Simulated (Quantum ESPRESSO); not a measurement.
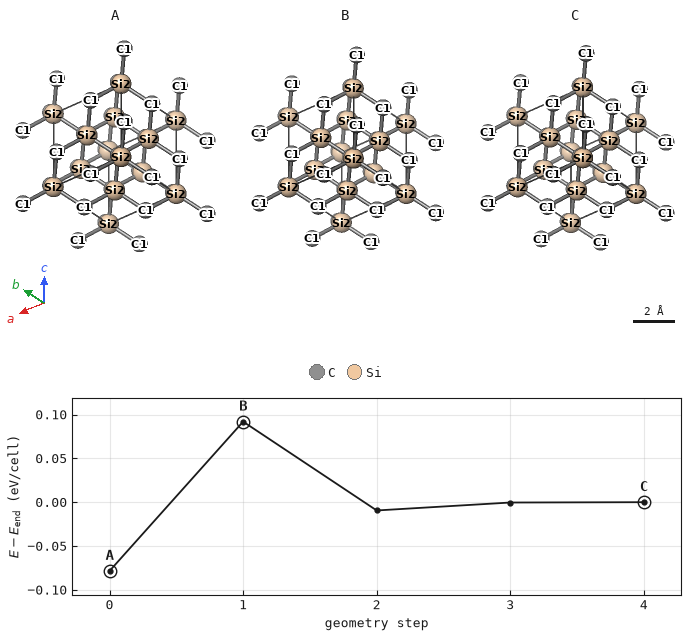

Frames of a relaxation of a crystal of SiC (a generated structure, set up in F-43m), marked on the history of the run. The picture is a ball-and-stick view of the conventional cell (4 times the calculation's cell), seen from a free direction. Lengths and directions refer to the drawn axes.

The run lets cell and atoms move.

Computed with Kohn-Sham DFT of a periodic cell, LDA, PseudoDojo 0.4.1 SR LDA standard in Quantum ESPRESSO.

Input file:
```
&CONTROL
  calculation = 'vc-relax'
  prefix = 'pwscf'
  outdir = './tmp'
  pseudo_dir = './pseudo'
  tprnfor = .true.
  tstress = .true.
  disk_io = 'low'
  nstep = 40
  forc_conv_thr = 0.0004
  etot_conv_thr = 1d-05
/
&SYSTEM
  ibrav = 0
  nat = 2
  ntyp = 2
  ecutwfc = 82
  nbnd = 9
  occupations = 'fixed'
/
&ELECTRONS
  conv_thr = 4d-10
  electron_maxstep = 120
  mixing_beta = 0.5
/
&IONS
  ion_dynamics = 'bfgs'
/
&CELL
  cell_dynamics = 'bfgs'
  press = 200
  press_conv_thr = 0.3
/
ATOMIC_SPECIES
C     12.0110 C.upf
Si    28.0850 Si.upf
CELL_PARAMETERS angstrom
   0.0000000000    2.1800000000    2.1800000000
   2.1800000000    0.0000000000    2.1800000000
   2.1800000000    2.1800000000    0.0000000000
ATOMIC_POSITIONS crystal
C      0.2500000000    0.2500000000    0.2500000000
Si     0.0000000000    0.0000000000    0.0000000000
K_POINTS automatic
13 13 13 0 0 0
```

Launched with:
```bash
OMP_NUM_THREADS=1 pw.x -in pw.in > pw.out
```

Question: What happens along the run?

Answer: The energy rises by 78.4 meV per cell of the calculation in 4 geometry steps. With the target pressure of 20 GPa, the enthalpy E + pV changes by −0.167 eV per cell of the calculation. All forces vanish by symmetry, so only the cell relaxes. The pressure goes from −5.25 to 20.00 GPa. No atom moves by more than 0.005 Å relative to the cell. The volume changes by −9.5 %, with a = b = c 4.360 → 4.218 Å (−3.3 %). Among the contacts that change: C1–Si2 1.888 → 1.826 Å. The space group stays F-43m (No. 216). From step 0 to 1: volume −12.3 %, energy +0.170 eV per cell of the calculation. From step 1 to 4: volume +3.2 %, energy −91.9 meV per cell of the calculation.

```
step  E − E(0), meV/atom  pressure, GPa  volume, Å³/atom
   0                0.00          -5.25           10.360
   1               85.16          30.19            9.083
   2               34.50          18.76            9.417
   3               39.03          19.95            9.379
   4               39.22          20.00            9.378
```

Time and hardware: the LDA cell relaxation behind this (2 atoms in its input) took 75 s of wall time on one thread of Intel Xeon Platinum 8375C (Ice Lake). The host was shared with other jobs. Quantum ESPRESSO was version 7.5.
